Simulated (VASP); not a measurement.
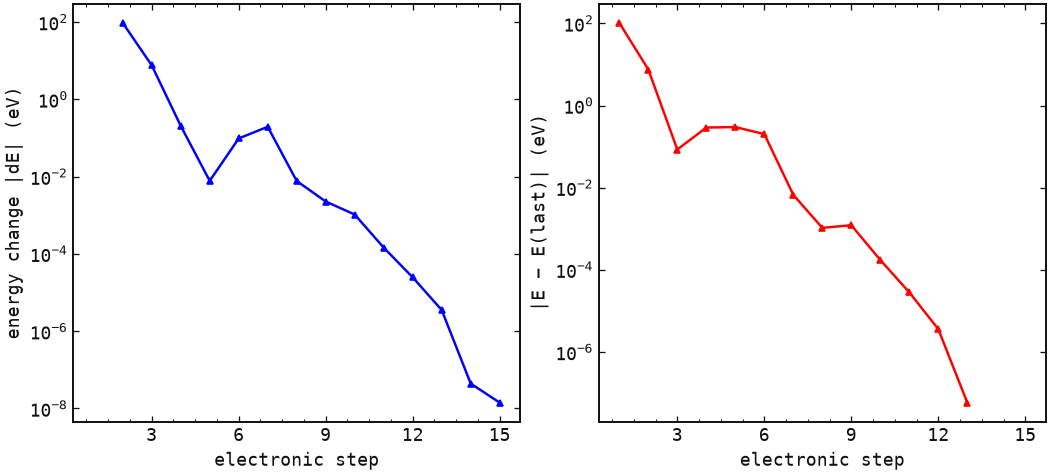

The plot shows the electronic steps of a calculation: energy change |dE|, distance of the free energy from its last value. Energy differences below 3 × 10⁻⁸ eV aren't drawn.

Mg$_{2}$Sn (3 atoms in the cell), run with VASP.

INCAR
```
ENCUT = 520.000000
EDIFF = 1.00e-07
GGA = PE
PREC = Accurate
IBRION = -1
ISIF = 2
NBANDS = 16
NSW = 0
LASPH = .TRUE.
LCHARG = .FALSE.
LWAVE = .FALSE.
LREAL = .FALSE.
AMIX = 0.1
ISMEAR = 2
SIGMA = 0.1
NELM = 64
```

KPOINTS
```
KPOINTS created by Atomic Simulation Environment
0
Gamma
6 6 6
0 0 0
```

POSCAR
```
Sn Mg
 1.0000000000000000
    -0.0000000000000000    3.3799352820842841    3.3799352820842841
     3.3799352820842841    0.0000000000000000    3.3799352820842841
     3.3799352820842841    3.3799352820842841   -0.0000000000000000
 Sn  Mg
   1   2
Cartesian
  0.0000000000000000 -0.0000000000000000  0.0000000000000000
  1.6899676410421418  1.6899676410421418  1.6899676410421418
  5.0699029231264250  5.0699029231264250  5.0699029231264250
```

Did the calculation converge?

Answer. The run converged; it took 15 steps. The energy change falls unevenly and jumps up by a factor of two or more twice on the way down. The jump at step 6 comes where the charge density, held fixed for the first 5 steps, starts to be updated.

What is the energy change at the start and at the end?

Answer. It starts near 100 and ends near 10⁻⁸ eV.

The VASP run behind this (3 atoms in its input) needed 20 s of wall time on one MPI rank of Intel Xeon Platinum 8488C. Command: `mpirun -np 1 vasp_std`. The host was shared with other jobs.
